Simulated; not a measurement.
## Electronic structure of K2BeHg in real space

Input

```
crystal:
  lattice:
    - [0.0, 7.567509507, 7.567509507]
    - [7.567509507, 0.0, 7.567509507]
    - [7.567509507, 7.567509507, 0.0]
  atoms:
    - { symbol: K, position: [0.125, 0.125, 0.125] }
    - { symbol: K, position: [0.625, 0.125, 0.125] }
    - { symbol: K, position: [0.125, 0.125, 0.625] }
    - { symbol: K, position: [0.125, 0.625, 0.125] }
    - { symbol: Be, position: [0.5, 0.5, 0.5] }
    - { symbol: Be, position: [0.75, 0.75, 0.75] }
    - { symbol: Hg, position: [0.25, 0.25, 0.25] }
    - { symbol: Hg, position: [0.0, 0.0, 0.0] }
basis:
  ecutwfc: 420
kpoints:
  mp_grid: { grid: [4, 4, 4] }
hamiltonian:
  xc: pbe
scf:
  occupations: { method: gaussian, width: 0.1 }
output:
  forces: true
  stress: true
  eigenvalues: true
  write_density: true
  write_potential: true
  elf: true
  volumetric_format: npy
relax:
  adjacent_minimum: "off"
  f_tol: 0.01
  max_steps: 80
  cell: { stress_tol: 0.05 }
```

Run with:

```sh
dft run input.yaml --threads 1 --pin off --max-ram 2560MiB --backend cpu --events-out ev --progress --plain --runs-dir out
```

Below, planes, directions and counts refer to the conventional cell (a = 15.30 Å, b = 15.30 Å, c = 15.30 Å, α = 90.00°, β = 90.00°, γ = 90.00°).

The fields are those of the run's last geometry, not of the input's.

Space group Fd-3m; started from the KAlO2_227 prototype, which need not be the ambient phase.

Level of theory: DFT PBE, scalar-relativistic, plane waves, PAW.

The density is the valence pseudo-density of a PAW calculation; it isn't the true density close to the nuclei.

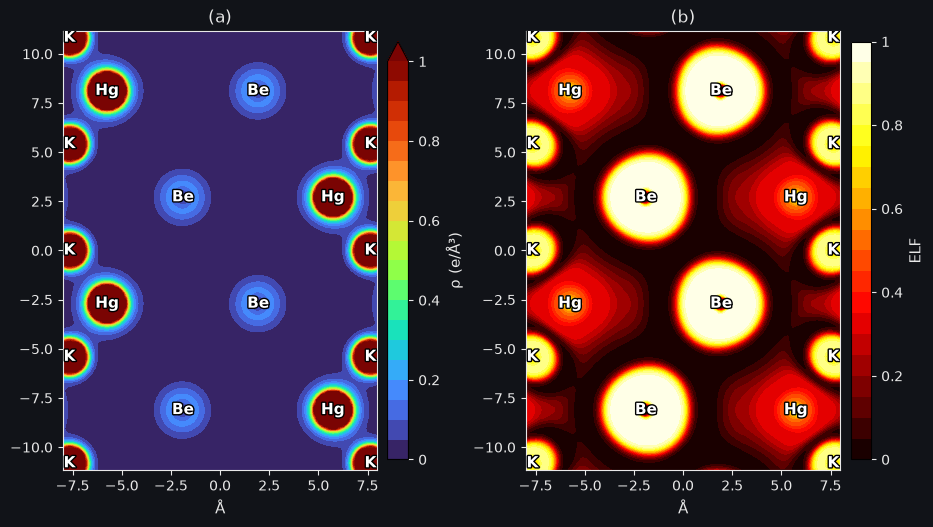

Figure 1. (a) valence pseudo-density; (b) electron localisation function on the (101) plane of the conventional cell.

> Interpret the plot.

- Atoms in the plane: K, Be and Hg.
- K–Hg (3.31 Å): ρ is about 0.1 e/Å³ halfway; the ELF is about 0.15 at the midpoint (no localised pair shows between them).
- The density dies away to nearly zero in the voids.
- The features right at K and Hg lie inside the PAW spheres, where the map follows smoothed inner orbitals and isn't to be read closely.

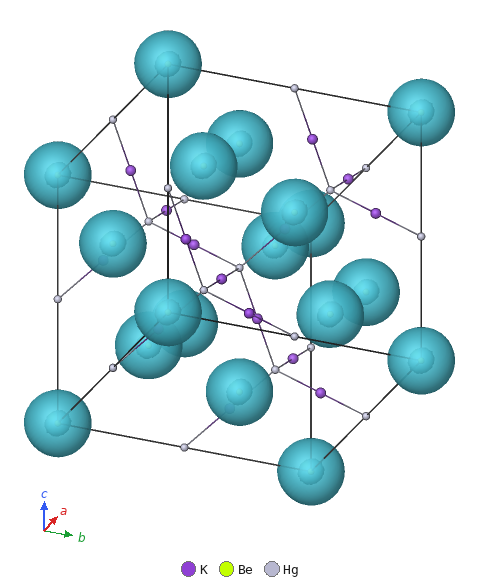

Figure 2. Isosurface of the electron localisation function at 0.85 (cyan), seen at an oblique angle. Core shells and regions of very low density are left out. Sticks mark near contacts.

> Describe the localisation domains.

The surface consists of eight regions wrapped around Be (the valence shell of each), counted in one cell of 32 atoms. Any copies at cell faces, edges or corners count once.

> Does the calculation give a band gap?

It is gapless in this calculation (a metal or semimetal).

Timing: the PBE cell relaxation behind this (8 atoms in its input) took 89 s of wall time on one thread of Arm Neoverse V2, with a peak memory of 1 GiB. The host was shared, so the time is rough. The program was a development build.
